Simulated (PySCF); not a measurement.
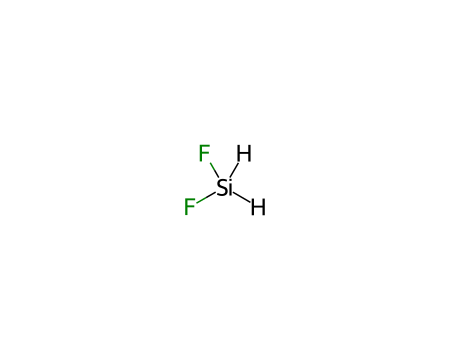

Structural formula above. Computed geometry: PBE0-D3(BJ)/def2-SVP optimisation. No frequency run is at hand to confirm it as a minimum.

What does the molecule look like in three dimensions?

Formula F₂H₂Si. SMILES: `F[SiH2]F`. Among its groups: Si–H bond. The point group is C2v. Coordination: 1 Si tetrahedral.

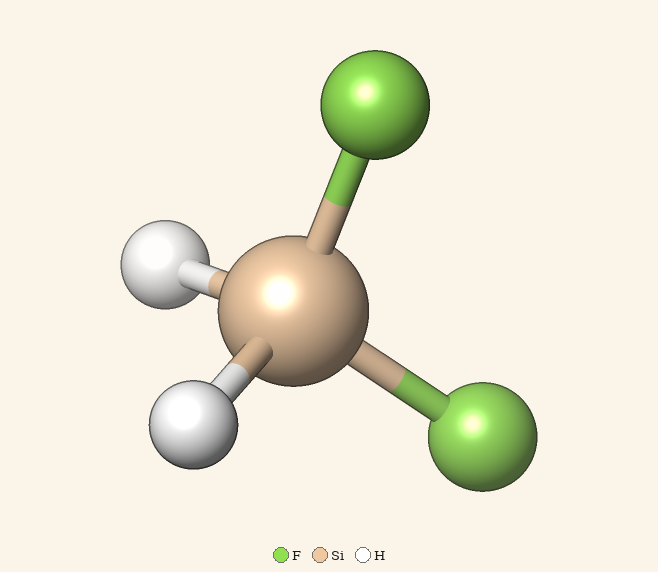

Cost: the PBE0-D3(BJ)/def2-SVP geometry optimisation behind this (5 atoms in its input) took 2.3 s of wall time on one thread (processor not recorded).
